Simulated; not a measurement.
# Atomic motion in the optical modes of PtSe₂

A single layer of PtSe₂ with a hexagonal cell, 2.6 Å from its lowest to its highest nuclei, with a = 3.748 Å in the plane. The arrows show how the atoms move in three of the vibrations at the zone centre; half a period later all arrows turn round. Modes computed with PBE by linear response (a plane-wave cutoff of 420 eV and 9 × 9 × 1 k-points).

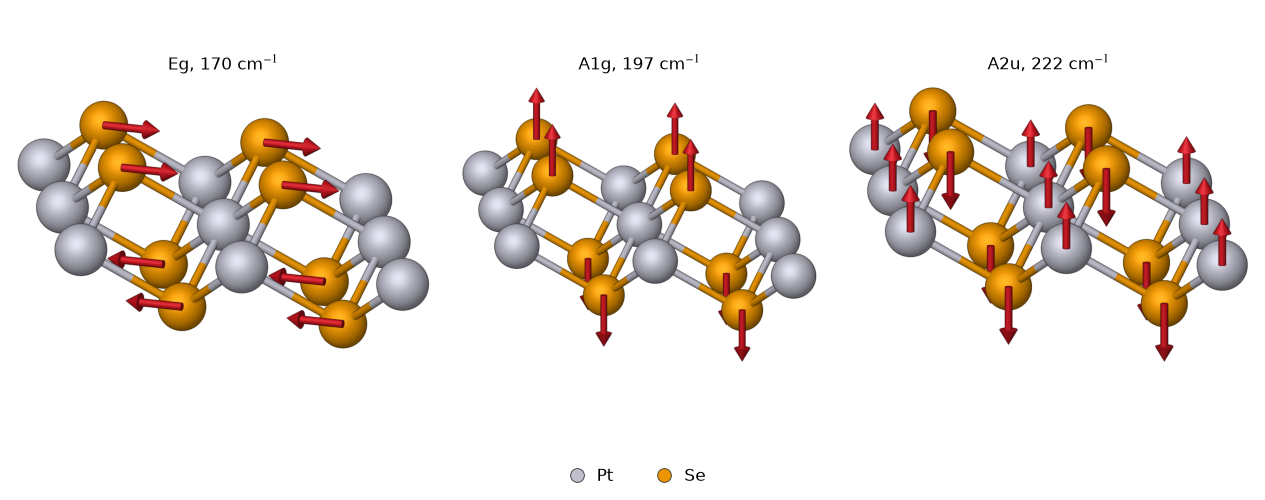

The Eg mode at 170 cm⁻¹ is twofold, so the motion can also point elsewhere; in it the Pt atom stays at rest and the Se atoms move. The A1g mode at 197 cm⁻¹: the Pt atom stays at rest and the Se atoms move. The A2u mode at 222 cm⁻¹: Se has 55 % of the kinetic energy.

Run time: 53 s on 4 threads of Arm Neoverse V2, shared host (DFPT phonons, PBE, PtSe2, 3 atoms, k-mesh 9×9×1, cutoff 420 eV).
